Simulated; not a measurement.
# Run report: C16H7N2, nudged elastic band (part 1 of 3)

- system: C16H7N2 (slab, 25 atoms in the cell)
- method: DFT LDA, scalar-relativistic, plane waves, PAW, PAW set soft_1, spin-polarised

The run did not end well. The input holds or restrains some coordinates. It belongs to a series of runs on one base structure; here: band between the two ends. Figures and captions count atoms from 1; the log counts them from 0 in places.

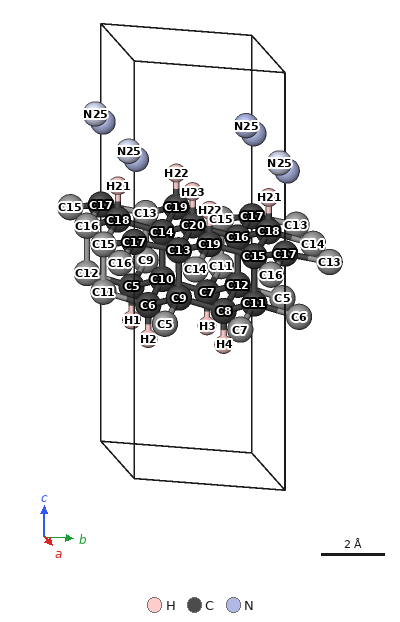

*The starting structure (ball-and-stick view of the cell of the calculation, with the vacuum cut short, seen slightly off an axis; neighbours outside the cell are drawn fainter; atoms are numbered from 1 in the order of the input). An atom can appear more than once, as a periodic image.*

Near neighbours in the periodic cell (some may lie outside the picture): H has 1 C at 1.10 to 1.11 Å; C has 3 C at 1.53 to 1.55 Å and 1 H at 1.10 to 1.11 Å; C has 4 C at 1.50 to 1.55 Å; C has 3 C at 1.50 Å; N has 1 N at 1.10 Å.

Input
```yaml
crystal:
  lattice:
    - [5.048742, 0.0, 0.0]
    - [2.524371, 4.372339, 0.0]
    - [0.0, 0.0, 17.776426]
  atoms:
    - { symbol: H, position: [0.1666667, 0.1666667, 0.0562543] }
    - { symbol: H, position: [0.6666667, 0.1666667, 0.0562543] }
    - { symbol: H, position: [0.1666667, 0.6666667, 0.0562543] }
    - { symbol: H, position: [0.6666667, 0.6666667, 0.0562543] }
    - { symbol: C, position: [0.1666667, 0.1666667, 0.118134] }
    - { symbol: C, position: [0.6666667, 0.1666667, 0.118134] }
    - { symbol: C, position: [0.1666667, 0.6666667, 0.118134] }
    - { symbol: C, position: [0.6666667, 0.6666667, 0.118134] }
    - { symbol: C, position: [-0.1666667, 0.3333333, 0.147121] }
    - { symbol: C, position: [0.3333333, 0.3333333, 0.147121] }
    - { symbol: C, position: [-0.1666667, 0.8333333, 0.147121] }
    - { symbol: C, position: [0.3333333, 0.8333333, 0.147121] }
    - { symbol: C, position: [-0.16629753, 0.33260275, 0.23442752] }
    - { symbol: C, position: [0.3333828, 0.33333535, 0.23358836] }
    - { symbol: C, position: [-0.16629564, 0.83376889, 0.2344067] }
    - { symbol: C, position: [0.3327044, 0.83369, 0.23452629] }
    - { symbol: C, position: [-5.931e-05, 6.297e-05, 0.25429855], spin: 0.28 }
    - { symbol: C, position: [0.4994767, 0.00144279, 0.26109987] }
    - { symbol: C, position: [0.00132232, 0.49940323, 0.26101616] }
    - { symbol: C, position: [0.49943757, 0.49919524, 0.26110554] }
    - { symbol: H, position: [0.50076339, 0.00256796, 0.32349489] }
    - { symbol: H, position: [0.00198226, 0.49932772, 0.32347035] }
    - { symbol: H, position: [0.50042833, 0.49696945, 0.32350621] }
    - { symbol: "N", position: [-0.02548053, 0.01941935, 0.40543465] }
    - { symbol: "N", position: [0.19814631, -0.08073909, 0.4334709] }
magnetization:
  spin_polarized: true
basis:
  ecutwfc: 420.0
kpoints:
  mp_grid: { grid: [3, 3, 1] }
hamiltonian:
  xc: lda
  pseudopotentials: { kind: paw, paw: { folder: soft_1 } }
scf:
  occupations: { method: gaussian, width: 0.05 }
  lower_state_search: "off"
neb:
  images: 5
  f_tol: 0.05
  initial_path: idpp
  max_iterations: 25
  constraints: [{ sites: [0, 1, 2, 3, 4, 5, 6, 7, 8, 9, 10, 11] }]
  final_atoms:
    - { symbol: H, position: [0.16666669, 0.16666664, 0.05625428] }
    - { symbol: H, position: [0.66666674, 0.16666664, 0.05625428] }
    - { symbol: H, position: [0.1666667, 0.66666667, 0.05625428] }
    - { symbol: H, position: [0.66666675, 0.66666664, 0.05625428] }
    - { symbol: C, position: [0.16666669, 0.16666664, 0.11813398] }
    - { symbol: C, position: [0.66666674, 0.16666664, 0.11813398] }
    - { symbol: C, position: [0.1666667, 0.66666667, 0.11813398] }
    - { symbol: C, position: [0.66666675, 0.66666664, 0.11813398] }
    - { symbol: C, position: [-0.16666666, 0.33333332, 0.14712097] }
    - { symbol: C, position: [0.33333338, 0.33333332, 0.14712097] }
    - { symbol: C, position: [-0.16666665, 0.83333334, 0.14712097] }
    - { symbol: C, position: [0.3333334, 0.83333331, 0.14712097] }
    - { symbol: C, position: [-0.16902256, 0.33740307, 0.23312316] }
    - { symbol: C, position: [0.33317313, 0.33341344, 0.23323577] }
    - { symbol: C, position: [-0.16902255, 0.83161948, 0.23312316] }
    - { symbol: C, position: [0.33683487, 0.83158257, 0.23322419] }
    - { symbol: C, position: [-0.00032327, 0.00016163, 0.26369067] }
    - { symbol: C, position: [0.49950412, 0.0001024, 0.26058098] }
    - { symbol: C, position: [-0.00030047, 0.50015024, 0.25906843] }
    - { symbol: C, position: [0.49950413, 0.50039349, 0.26058098] }
    - { symbol: H, position: [0.50019104, -0.00127815, 0.32307195] }
    - { symbol: H, position: [-0.00322288, 0.50161144, 0.3224823] }
    - { symbol: H, position: [0.50019105, 0.50108712, 0.32307195] }
    - { symbol: "N", position: [-0.03411855, 0.51705927, 0.41565757] }
    - { symbol: "N", position: [-0.00150037, 1.00075019, 0.34122744] }
  order_check: true
```

Hardware: 2 threads of Arm Neoverse V1, 24 GiB of memory available, shared host.

Command:
```bash
dft run input.yaml --threads 2 --pin off --max-ram 5120MiB --backend cpu --events-out ev --progress --plain --runs-dir out
```

Log
```
Warning: neb: disabling space-group detection — the band's intermediate images generally break the endpoint symmetry, so no spatial operation reduces the k-mesh or symmetrises the density, except that a semilocal band can use its path's symmetry ahead of convergence; time reversal is kept, so that k and −k are solved as one point where they differ and the mesh holds both, and exact exchange and, on two spinor components, a DFT+U term hold to it where the run has them: on two components no moment then forms, and a state that bears one, which a typed moment (crystal.atoms[].spin; refused beside efield: under a hybrid functional) reaches, can lie lower, under hf by electronvolts; crystal.symmetry.detect: false (a key that needs symmetry detection or time reversal refuses this as the deck is read) with time_reversal: false beside it drops time reversal too
Warning: [file] the record states the generating functional pbe (its physics header spells it `PBE`), which answers neither for hamiltonian.xc's functional nor for the lda family's — results may be inconsistent (PPs are generated against a specific XC)
Warning: [file] the record states the generating functional pbe (its physics header spells it `PBE`), which answers neither for hamiltonian.xc's functional nor for the lda family's — results may be inconsistent (PPs are generated against a specific XC)
Warning: [file] the record states the generating functional pbe (its physics header spells it `PBE`), which answers neither for hamiltonian.xc's functional nor for the lda family's — results may be inconsistent (PPs are generated against a specific XC)
Warning: between the path's two end points as given, atom 24 moves 5.293 Å, but a periodic copy of its final position lies 1.860 Å from its initial position (atoms with a nearer copy: 1). The path is placed between the positions as given. If the final geometry was wrapped back into the cell, it goes the long way round and its barrier is wrong: give each position of final_atoms that was wrapped, be it another atom's, in the copy that is meant, in a crystal or on a slab the one nearest to the atom's initial position, of atoms alone in their cell the one beside the others as in crystal.atoms, all in one place with crystal.atoms. If the atom really moves that far, or all atoms stand shifted by as much, ignore this warning
Engine: dft, aarch64-unknown-linux-gnu
Pseudopotentials: kind: paw
Pseudopotential: H, paw, valence charge 1, recommended cutoff 420 eV (normal), [file]
Pseudopotential: C, paw, valence charge 4, recommended cutoff 420 eV (normal), [file]
Pseudopotential: N, paw, valence charge 5, recommended cutoff 420 eV (normal), [file]
Functional definition: SPW92
  exchange = slater_x
  correlation = pw_c
parallel-image band execution: 2 concurrent image workers
NEB image 0
Crystal: 25 atoms, lattice volume = 392.411 Å³
Basis set: ecut = 420 eV, 7721 PW (Γ)
Bands: 66, of which v1, the nominal top of the filled ones, is band 41 counted from 1 (40 counted from 0)
Symmetry: 1 space group operations
k-points: 5 of 9 (time reversal used)
Non-local potential: H, projectors of the file, l = 0: 2, l = 1: 1
Non-local potential: C, projectors of the file, l = 0: 2, l = 1: 2, l = 2: 1
Non-local potential: N, projectors of the file, l = 0: 2, l = 1: 2, l = 2: 1
PAW form: soft (Blöchl's): semilocal exchange-correlation on the pseudo side does not see the compensation charge
PAW frozen core: C, regenerated for the run's functional, and the local potential with it (the file was generated under x = pbe(κ = 0.804, μ = 0.2195149727645171), c = pbe(β = 0.06672455060314922))
PAW frozen core: N, regenerated for the run's functional, and the local potential with it (the file was generated under x = pbe(κ = 0.804, μ = 0.2195149727645171), c = pbe(β = 0.06672455060314922))
PAW one-centre angular grid: H, 110 points (default); XC on 64 Gauss nodes
PAW one-centre angular grid: C, 110 points (default); XC on 64 Gauss nodes
PAW one-centre angular grid: N, 110 points (default); XC on 64 Gauss nodes
Starting moments: Σ|m| = 0.28 μB on 1 of 25 sites
Initial wavefunctions: pseudopotential atomic-orbital guess
Functional: x = slater, c = lda
SCF iter   1: F=—  HF=-4754.781546 eV  |F-HF|=—  |Δ(HF+E_count)|=         —  Δρ=4.46e-2 (↑4.46e-2 ↓4.37e-2)  dr2=2.87e1  dr2_m=2.23e-1  M=0.943 μB ∫|m|=0.948 μB  β_m=1.00  ethr=3.10e-3  ⟨swp⟩=6.8  Hψ=3555  notcnv=0  defer=99
preconditioner: auto → Resta (q_TF=auto, 2.097 Å⁻¹)  ε∞=2.0  [insulator: Δε(μ)=0.065 eV  Ē_g=16.723 eV  σ=0.050 eV  W_gap=0.63  n_scr=64 (ndim 8)  ℏωp=16.9 eV  f_vac=0.522  D(μ)=2.48/eV (n_scr^D=6)  ε∞_Penn≈2.0  vacuum switching on, ρ_ref=2.0e-2 e/Å³]
spin=Collinear: Resta preconditioning applied to the charge; magnetization (m = ρ↑ − ρ↓) channel mixes plain (no charge-response kernel on spin).
SCF iter   2: F=—  HF=-4747.878452 eV  |F-HF|=—  |Δ(HF+E_count)|=    6.90e0  Δρ=2.83e-2 (↑2.83e-2 ↓2.81e-2)  dr2=1.05e1  dr2_m=8.86e-3  M=1.000 μB ∫|m|=1.052 μB  β_m=1.00  ethr=3.10e-3  ⟨swp⟩=3.0  Hψ=1266  notcnv=0  defer=192
SCF iter   3: F=—  HF=-4743.960289 eV  |F-HF|=—  |Δ(HF+E_count)|=    3.92e0  Δρ=8.21e-3 (↑8.21e-3 ↓8.06e-3)  dr2=7.18e-1  dr2_m=6.37e-3  M=1.000 μB ∫|m|=1.064 μB  β_m=0.30  ethr=3.10e-3  ⟨swp⟩=3.4  Hψ=1280  notcnv=0  defer=202
SCF iter   4: F=—  HF=-4743.795619 eV  |F-HF|=—  |Δ(HF+E_count)|=   1.65e-1  Δρ=2.65e-3 (↑2.54e-3 ↓2.65e-3)  dr2=1.11e-1  dr2_m=5.39e-4  M=1.000 μB ∫|m|=1.070 μB  β_m=1.00  ethr=8.86e-4  ⟨swp⟩=2.6  Hψ=1006  notcnv=0  defer=201
SCF iter   5: F=—  HF=-4743.773474 eV  |F-HF|=—  |Δ(HF+E_count)|=   2.21e-2  Δρ=1.25e-3 (↑1.22e-3 ↓1.25e-3)  dr2=1.40e-2  dr2_m=2.55e-4  M=1.000 μB ∫|m|=1.074 μB  β_m=0.30  ethr=1.38e-4  ⟨swp⟩=2.6  Hψ=822  notcnv=0  defer=201
SCF iter   6: F=—  HF=-4743.773150 eV  |F-HF|=—  |Δ(HF+E_count)|=   3.24e-4  Δρ=4.93e-4 (↑4.93e-4 ↓4.86e-4)  dr2=1.47e-3  dr2_m=2.29e-4  M=1.000 μB ∫|m|=1.074 μB  β_m=0.30  ethr=1.73e-5  ⟨swp⟩=2.1  Hψ=900  notcnv=0  defer=201
Mixer restart at iter 6: flushing history
spin-set hold released at iteration 6 (site moments contracting): the magnetisation degrees of freedom join the quasi-Newton model from the next iteration; the mixer history was flushed
SCF iter   7: F=—  HF=-4743.773809 eV  |F-HF|=—  |Δ(HF+E_count)|=   6.59e-4  Δρ=3.57e-4 (↑3.57e-4 ↓3.30e-4)  dr2=5.99e-4  dr2_m=1.32e-4  M=1.000 μB ∫|m|=1.075 μB  β_m=0.59  ethr=1.82e-6  ⟨swp⟩=2.2  Hψ=837  notcnv=0  defer=201
SCF iter   8: F=—  HF=-4743.774656 eV  |F-HF|=—  |Δ(HF+E_count)|=   8.47e-4  Δρ=1.71e-4 (↑1.11e-4 ↓1.71e-4)  dr2=3.05e-4  dr2_m=7.67e-6  M=1.000 μB ∫|m|=1.076 μB  β_m=0.50  ethr=7.39e-7  ⟨swp⟩=2.0  Hψ=855  notcnv=0  defer=201
SCF iter   9: F=—  HF=-4743.774625 eV  |F-HF|=—  |Δ(HF+E_count)|=   3.10e-5  Δρ=5.34e-5 (↑5.34e-5 ↓2.47e-5)  dr2=1.37e-5  dr2_m=3.12e-6  M=1.000 μB ∫|m|=1.076 μB  β_m=0.51  ethr=3.76e-7  ⟨swp⟩=2.0  Hψ=803  notcnv=0  defer=201
SCF iter  10: F=—  HF=-4743.774522 eV  |F-HF|=—  |Δ(HF+E_count)|=   1.03e-4  Δρ=1.72e-5 (↑1.72e-5 ↓1.68e-5)  dr2=7.09e-7  dr2_m=8.49e-7  M=1.000 μB ∫|m|=1.076 μB  β_m=0.64  ethr=1.69e-8  ⟨swp⟩=2.0  Hψ=853  notcnv=0  defer=201
SCF iter  11: F=—  HF=-4743.774523 eV  |F-HF|=—  |Δ(HF+E_count)|=   6.72e-7  Δρ=6.39e-6 (↑6.39e-6 ↓5.93e-6)  dr2=1.05e-7  dr2_m=1.25e-7  M=1.000 μB ∫|m|=1.076 μB  β_m=0.71  ethr=8.75e-10  ⟨swp⟩=2.0  Hψ=864  notcnv=0  defer=201
iter 12 did not close the SCF: its close was put off for the exchange–correlation potential of the local minority spin (scf_convergence_deferred on its scf_iter line)
SCF iter  12: F=-4743.774523 eV  HF=-4743.774523 eV  |F-HF|=1.65e-8  |Δ(HF+E_count)|=   8.27e-8  Δρ=2.56e-6 (↑2.56e-6 ↓2.33e-6)  dr2=3.09e-8  dr2_m=1.80e-8  M=1.000 μB ∫|m|=1.077 μB  β_m=0.75  ethr=1.23e-10  ⟨swp⟩=4.4  Hψ=1919  notcnv=0
iter 13 did not close the SCF: its close was put off for a magnetic moment that had not settled (scf_convergence_deferred on its scf_iter line)
SCF iter  13: F=-4743.774522 eV  HF=-4743.774522 eV  |F-HF|=4.89e-10  |Δ(HF+E_count)|=   5.29e-7  Δρ=7.20e-7 (↑5.65e-7 ↓7.20e-7)  dr2=1.75e-9  dr2_m=1.17e-9  M=1.000 μB ∫|m|=1.077 μB  β_m=0.80  ethr=3.82e-11  ⟨swp⟩=1.8  Hψ=1675  notcnv=0
SCF iter  14: F=-4743.774522 eV  HF=-4743.774522 eV  |F-HF|=3.52e-10  |Δ(HF+E_count)|=  7.93e-10  Δρ=2.79e-7 (↑2.79e-7 ↓1.53e-7)  dr2=5.24e-10  dr2_m=9.29e-11  M=1.000 μB ∫|m|=1.077 μB  ethr=2.16e-12  ⟨swp⟩=1.0  Hψ=1565  notcnv=0
SCF 1 converged in 14 iterations: F = -4743.774522 eV  dr2 = 5.24e-10
  greatest PAW one-centre occupation: 0.854 electrons in one spin orbital (limit 2), on the N atom at site 23 (counted from 0), in its partial waves of l = 0
NSCF: frozen V_eff on 5 k-points
NEB image 6
```
